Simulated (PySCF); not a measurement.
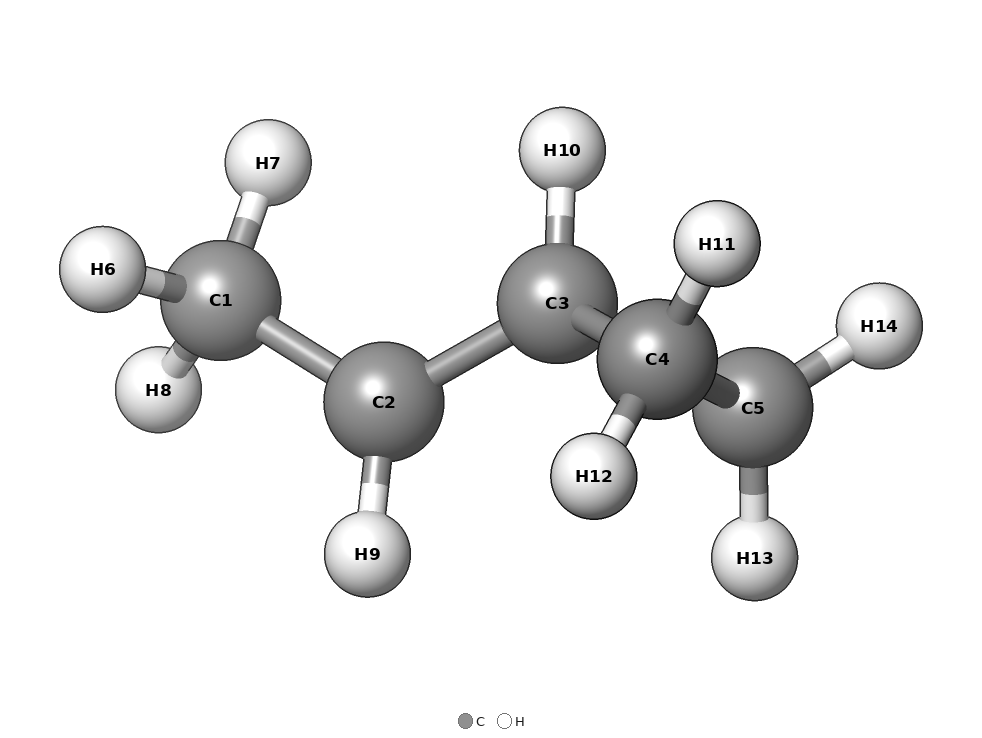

Charge 0, doublet. The geometry was computed by an optimisation with GFN2-xTB. No frequency run is at hand to confirm it as a minimum. Properties computed with UKS B3LYP, pcH-1 on C H, non-relativistic (PySCF 2.14.0).

Give the isotropic hyperfine couplings (Fermi-contact term alone) of C1, C2, C3, C4, C5, H6, H7, H8, H9, H10, H11, H12, H13, H14.

| atom | isotope | a_iso (MHz) |
| --- | --- | --- |
| C1 | 13C | −33.6 |
| C2 | 13C | 84.2 |
| C3 | 13C | −39.5 |
| C4 | 13C | 54.8 |
| C5 | 13C | 52.3 |
| H6 | 1H | 140.5 |
| H7 | 1H | 16.7 |
| H8 | 1H | 63.3 |
| H9 | 1H | −58.2 |
| H10 | 1H | 2.3 |
| H11 | 1H | 9.6 |
| H12 | 1H | −6.3 |
| H13 | 1H | −5.8 |
| H14 | 1H | 7.7 |

Time and hardware: the PySCF run behind this (14 atoms in its input) needed 31 s on one thread of Arm Neoverse V1, with a peak memory of 0.84 GiB. The host was shared with other jobs, which can slow a run.
